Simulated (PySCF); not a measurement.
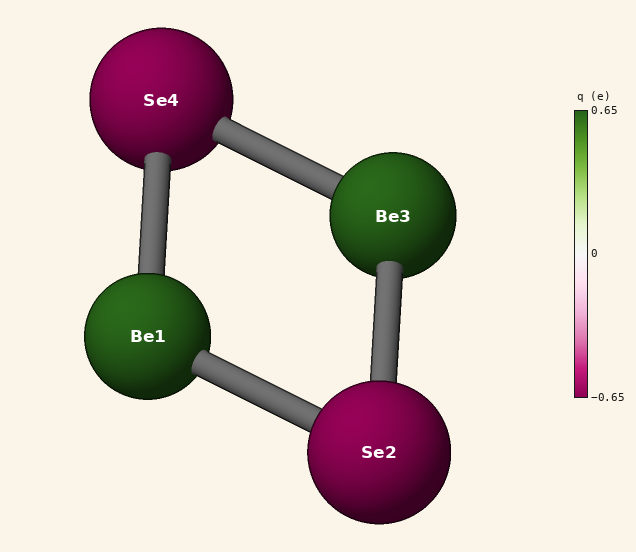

Atoms are coloured by their Mulliken charges. The geometry was computed by an optimisation with PBE0-D3(BJ)/def2-SVP. No frequency run is at hand to confirm it as a minimum. Method: PBE0/pcSseg-1, gas phase (PySCF 2.14.0).

List the Mulliken charges.

| atom | value (e) |
| --- | --- |
| Be1 | 0.64 |
| Se2 | −0.64 |
| Be3 | 0.64 |
| Se4 | −0.64 |

Mulliken values depend strongly on the basis set and can even reverse the polarity of a bond.

Timing: the PBE0/pcSseg-1 NMR shielding run behind this (4 atoms in its input) took 4.7 s of wall time on one thread (processor not recorded).
